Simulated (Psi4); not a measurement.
# doublet C2H4O+ at 3 levels

Aim: a comparison of 3 runs (U-wB97X/def2-SVPD, UBHLYP/def2-SVPD, UCAM-B3LYP/def2-SVPD) of doublet C2H4O+. 

Program for the calculation: Psi4 1.11.

## 1. The structure to begin with

C2H4O+: 7 atoms, total charge +1, spin state doublet. As SMILES of the parent species, `C1CO1`. The shape is that of a PBE0-D4/def2-TZVP optimisation. That shape belongs to the parent species and isn't relaxed for this state.

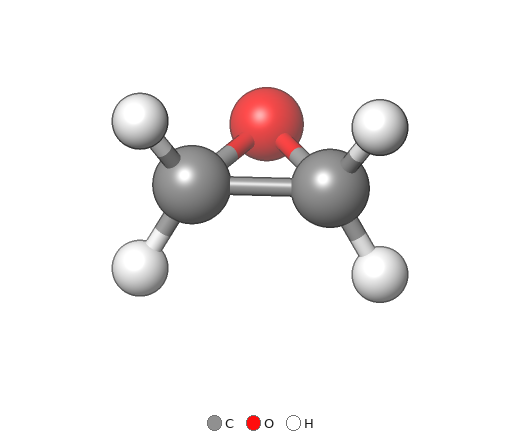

Viewed from a chosen angle; carbon grey, oxygen red, hydrogen white.

## 2. Energy and forces at U-wB97X/def2-SVPD (run 1)

Input file c2h4o.dat:

```
memory 1600 mb

molecule m {
  1 2
  C     -0.604500    -0.272900    -0.303700
  C      0.650000     0.164200     0.297000
  O     -0.339900     1.100600    -0.086300
  H     -0.619200    -0.584700    -1.344900
  H     -1.378400    -0.703100     0.326900
  H      0.797000     0.054800     1.368500
  H      1.556200     0.173200    -0.303300
  symmetry c1
  no_reorient
  no_com
}

set {
  reference uks
  puream true
  e_convergence 1e-09
  d_convergence 1e-08
  scf_type pk
  dft_radial_points 99
  dft_spherical_points 590
  maxiter 200
}

result, w = gradient('wb97x/def2-SVPD', return_wfn=True)
oeprop(w, 'MAYER_INDICES', 'DIPOLE', 'WIBERG_LOWDIN_INDICES')
```

The run is started by

```bash
$ psi4 c2h4o.dat c2h4o.out -n 1
```

c2h4o.out:

```text
Psi4 1.11 release

  Memory set to   1.490 GiB by Python driver.

gradient() will perform analytic gradient computation.

   => Loading Basis Set <=

    Name: DEF2-SVPD
    Role: ORBITAL
    Keyword: BASIS

         ---------------------------------------------------------
                                   SCF
                              UKS Reference
                        1 Threads,   1525 MiB Core
         ---------------------------------------------------------

  ==> Geometry <==

[... 146 lines left out ...]
                        Total Energy        Delta E     RMS |[F,P]|
[... 9 lines left out ...]
   @UKS iter   8:  -153.25053303380142   -2.16127e-07   8.45884e-07 DIIS
[... 16 lines left out ...]
   @S^2 Observed:                7.546274018E-01
[... 51 lines left out ...]
    Empirical Dispersion Energy =           0.0000000000000000
[... 149 lines left out ...]
 Dipole Z            :          1.2812019           -1.2914388           -0.0102370
[... 148 lines left out ...]
                 6                   7

    1     0.07531943643519     0.07532199480632
    2     0.37810455335765     0.37811404663270
    3     0.09427128101463     0.09427561708286
    4     0.00681848219043     0.01183309090004
    5     0.01183457500656     0.00681931190068
    6     0.00000000000000     0.05590836869564
    7     0.05590836869564     0.00000000000000

  Atomic Valences:

 #  #
 Irrep: 1
      1:    4.675185931954829
      2:    4.675258157737547
      3:    3.889995577662048
      4:    1.264153188999200
      5:    1.264107688273114
      6:    1.264087628083042
      7:    1.264116809846106

    Psi4 run time: 0:00:27.08
```

Run time: 28 s. Hardware: 1 thread of Intel Xeon 6975P-C (Granite Rapids), shared host; peak memory 0.81 GiB.

## 3. The energy at UBHLYP/def2-SVPD (run 2)

Input file input.json:

```json
{
 "schema_name": "qcschema_input",
 "schema_version": 1,
 "molecule": {
  "schema_name": "qcschema_molecule",
  "schema_version": 2,
  "symbols": ["C", "C", "O", "H", "H", "H", "H"],
  "geometry": [-1.14233944, -0.51570626, -0.57390982, 1.22832198, 0.31029303, 0.56124866, -0.64231791, 2.07983257, -0.16308336, -1.17011842, -1.10492287, -2.54149267, -2.60479849, -1.32866644, 0.61775147, 1.50611172, 0.10355699, 2.5860902, 2.9407918, 0.32730056, -0.57315393],
  "molecular_charge": 1,
  "molecular_multiplicity": 2,
  "fix_symmetry": "c1",
  "fix_com": true,
  "fix_orientation": true
 },
 "driver": "energy",
 "model": {
  "method": "bhhlyp",
  "basis": "def2-SVPD"
 },
 "keywords": {
  "reference": "uks",
  "puream": true,
  "e_convergence": 1e-09,
  "d_convergence": 1e-08,
  "scf_type": "pk",
  "dft_radial_points": 99,
  "dft_spherical_points": 590,
  "maxiter": 200,
  "scf_properties": ["WIBERG_LOWDIN_INDICES", "QUADRUPOLE", "LOWDIN_CHARGES"]
 }
}
```

The run is started by

```bash
$ psi4 --qcschema input.json -n 1 --memory 1600MB
```

stdout:

```text
Psi4 1.11 release

  ==> Input QCSchema <==

[... 35 lines left out ...]
                   'protocols': {'error_correction': {'default_policy': True, 'policies': None},
[... 167 lines left out ...]
                        Total Energy        Delta E     RMS |[F,P]|
[... 8 lines left out ...]
   @UKS iter   7:  -153.20371583057573   -6.25780e-06   4.92954e-06 DIIS
[... 15 lines left out ...]
   @Spin Contamination Metric:   6.203751385E-03
[... 50 lines left out ...]
    One-Electron Energy =                -349.9343286262364927
[... 30 lines left out ...]
 Dipole Z            :          1.2812143           -1.2914388           -0.0102244
[... 83 lines left out ...]
                 6                   7

    1     0.07457862605109     0.07458118344151
    2     0.38465453934770     0.38466204209521
    3     0.09130476460583     0.09131017610625
    4     0.00613290776287     0.01117691176659
    5     0.01117789302166     0.00613361527155
    6     0.00000000000000     0.05650232223119
    7     0.05650232223119     0.00000000000000

  Atomic Valences:

 #  #
 Irrep: 1
      1:    4.653710399267498
      2:    4.653782733410875
      3:    3.820137868810798
      4:    1.265745066654974
      5:    1.265699991712297
      6:    1.265682131395317
      7:    1.265710969299262

	total time  =         18 seconds =       0.30 minutes

    Psi4 run time: 0:00:18.90
```

The result, in JSON:

```text
{
 "driver": "energy",
 "model": {
  "method": "bhhlyp",
  "basis": "def2-SVPD"
 },
 "success": true,
 "return_result": -153.20371625363407,
 "properties": {
  "calcinfo_nbasis": 95,
  "calcinfo_nmo": 95,
  "calcinfo_nalpha": 12,
  "calcinfo_nbeta": 11,
  "calcinfo_natom": 7,
  "nuclear_repulsion_energy": 75.70739817066045,
  "return_energy": -153.20371625363407,
  "scf_one_electron_energy": -349.9343286262365,
  "scf_two_electron_energy": 131.6572154394274,
  "scf_xc_energy": -10.63400123748541,
  "scf_dipole_moment": [0.02570622712599535, -0.04751766716836592, -0.010224420138823298],
  "scf_total_energy": -153.20371625363407,
  "scf_iterations": 13
 }
}
```

Wall time 20 s (1 thread of Intel Xeon 6975P-C (Granite Rapids), shared host); peak memory 0.74 GiB.

## 4. Energy and gradient at UCAM-B3LYP/def2-SVPD (run 3)

Input file job.in:

```
memory 1600 mb

molecule {
  1 2
  C
  C 1 1.457967
  O 2 1.415509 1 59.00454
  H 1 1.086983 3 115.33863 2 -110.54524
  H 1 1.087037 4 115.62793 3 138.79592
  H 2 1.087055 3 115.34416 1 -110.54408
  H 2 1.087032 6 115.62227 3 138.79474
  symmetry c1
}

set basis def2-SVPD
set reference uks
set puream true
set e_convergence 1e-09
set d_convergence 1e-08
set scf_type pk
set dft_radial_points 99
set dft_spherical_points 590
set maxiter 200

energy_value, wavefunction = gradient('cam-b3lyp', return_wfn=True)
oeprop(wavefunction, 'MAYER_INDICES', 'MULLIKEN_CHARGES', 'QUADRUPOLE')
```

The run is started by

```bash
$ psi4 -i job.in -o job.out -n 1
```

job.out:

```text
Psi4 1.11 release

  Memory set to   1.490 GiB by Python driver.

gradient() will perform analytic gradient computation.

   => Loading Basis Set <=

    Name: DEF2-SVPD
    Role: ORBITAL
    Keyword: BASIS

         ---------------------------------------------------------
                                   SCF
                              UKS Reference
                        1 Threads,   1525 MiB Core
         ---------------------------------------------------------

  ==> Geometry <==

[... 156 lines left out ...]
   @UKS iter   2:  -153.18724938207998   -1.32985e-02   2.76859e-03 ADIIS/DIIS
[... 7 lines left out ...]
   @UKS iter  10:  -153.21733858706531   -1.11143e-09   9.06393e-08 DIIS
[... 15 lines left out ...]
   @S   Observed:                5.000000000E-01
[... 50 lines left out ...]
    VV10 Nonlocal Energy =                  0.0000000000000000
[... 154 lines left out ...]
 Dipole Z            :          0.0000390            0.0000233            0.0000623
[... 83 lines left out ...]
                 6                   7

    1    -0.00013532700430    -0.00011888170051
    2     0.44594702270068     0.44592479767512
    3     0.04034635246355     0.04034817651433
    4     0.01101658276636     0.00150641109379
    5     0.00151020942909     0.01101125295577
    6     0.00000000000000     0.00646327629674
    7     0.00646327629674     0.00000000000000

  Atomic Valences:

 #  #
 Irrep: 1
      1:    3.710370632137435
      2:    3.710362362318251
      3:    1.958443818527244
      4:    1.004010376597366
      5:    1.003965409090909
      6:    1.004074730260468
      7:    1.004046106656916

    Psi4 run time: 0:00:27.62
```

Wall time 29 s (1 thread of Intel Xeon 6975P-C (Granite Rapids), shared host); peak memory 0.81 GiB.

## 5. The series

| run | level | task | energy (Eh) | HOMO energy (eV) | LUMO energy (eV) | ⟨S²⟩ | wall time |
| --- | --- | --- | --- | --- | --- | --- | --- |
| 1 | U-wB97X/def2-SVPD | gradient | -153.250533 | -19.80 | -10.86 | 0.755 | 28 s |
| 2 | UBHLYP/def2-SVPD | energy | -153.203716 | -18.71 | -11.44 | 0.756 | 20 s |
| 3 | UCAM-B3LYP/def2-SVPD | gradient | -153.217339 | -18.79 | -12.00 | 0.754 | 29 s |

## 6. Results

| quantity | value |
| --- | --- |
| run 3: total energy | -153.21734 Eh |
| run 3: HOMO energy (highest over α and β) | -18.79 eV |
| run 3: LUMO energy (lowest over α and β) | -12.00 eV |
| run 3: ⟨S²⟩ | 0.754 |
| run 3: largest force on an atom | 1.203 eV/Å |

**Reading.** Totals of different functionals can't be ranked against each other. All runs together took 76 s, the longest 29 s.
